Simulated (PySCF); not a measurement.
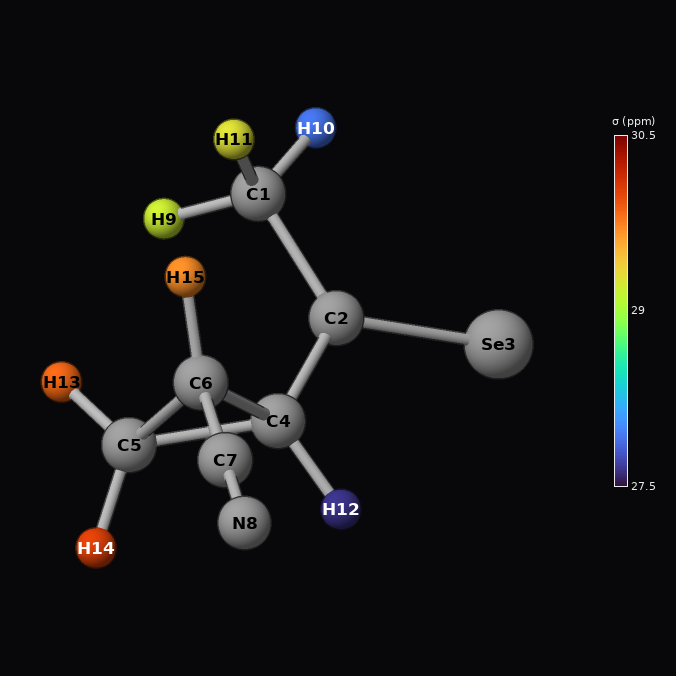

Atoms are coloured by their isotropic NMR shieldings (H only, the others grey). Geometry: an end point of a reaction path computed with GFN2-xTB. Method: GIAO PBE0/pcSseg-1 NMR shielding, non-relativistic, gas phase (PySCF 2.14.0).

Give the isotropic NMR shieldings of the H atoms atom by atom.

```tsv
atom	σ (ppm)
H9	29.18
H10	27.93
H11	29.27
H12	27.65
H13	29.84
H14	30.01
H15	29.68
```

The PBE0/pcSseg-1 NMR shielding run behind this (15 atoms in its input) took 64 s (wall time) on one thread (processor not recorded).
